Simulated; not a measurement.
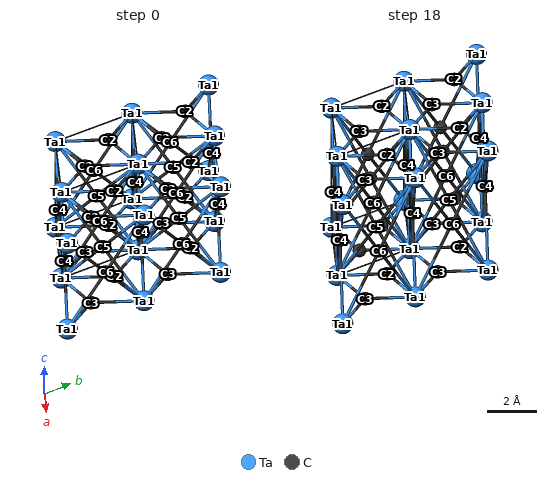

The structure of a crystal of TaC5 (a generated structure, set up in P6/mmm) before (left) and after (right) a relaxation, at one scale.

A ball-and-stick model of the cell of the calculation, repeated 2 × 2 × 1 with one cell outlined, seen from a free direction.

All numbers below come from DFT PBE, scalar-relativistic, plane waves, PAW.

Input file:
```yaml
crystal:
  lattice:
    - [3.7918355928, 0.0, 0.0]
    - [-1.8959177964, 3.2838259503, 0.0]
    - [0.0, 0.0, 4.2377550143]
  atoms:
    - { symbol: Ta, position: [0.0, 0.0, 0.0] }
    - { symbol: C, position: [0.3333333333, 0.6666666667, 0.0] }
    - { symbol: C, position: [0.6666666667, 0.3333333333, 0.0] }
    - { symbol: C, position: [0.5, 0.0, 0.5] }
    - { symbol: C, position: [0.5, 0.5, 0.5] }
    - { symbol: C, position: [0.0, 0.5, 0.5] }
basis:
  ecutwfc: 420
kpoints:
  mp_grid: { grid: [12, 12, 10] }
hamiltonian:
  xc: pbe
scf:
  occupations: { method: gaussian, width: 0.1 }
output:
  forces: true
  stress: true
  eigenvalues: true
relax:
  adjacent_minimum: "off"
  f_tol: 0.01
  max_steps: 80
  cell: { stress_tol: 0.05 }
```

Run as
```bash
dft run input.yaml --threads 1 --pin off --max-ram 2560MiB --backend cpu --events-out ev --progress --plain --runs-dir out
```

> Describe what moved and what it gained.

The run was cut off at its time limit before the relaxation converged, so the last structure is only a point on the way. Over 16 accepted moves (18 points after the start) the energy falls by 0.529 eV per cell of the calculation. All forces vanish by symmetry, so only the cell relaxes. The pressure goes from −0.73 to 0.04 GPa. At 2 points the geometry stayed and the basis and grid were re-selected for the new cell (energy shift of 0.110 eV per cell of the calculation at most each time). The atoms keep their places relative to the cell (all moves are under 0.005 Å). The volume changes by +24.9 %, with a = b 3.792 → 3.594 Å (−5.2 %), c 4.238 → 5.893 Å (+39.1 %). Among the contacts that change: Ta1–C4 2.843 → 3.451 Å, Ta1–C2 2.189 → 2.075 Å. The space group stays P6/mmm (No. 191).

Timing: the PBE cell relaxation behind this (6 atoms in its input) was stopped at its time limit after 8.2 min of wall time on one thread of Intel Xeon at 2.5 GHz (Skylake/Cascade Lake), with a peak memory of 0.45 GiB. The host was shared with other jobs. The program was a development build.
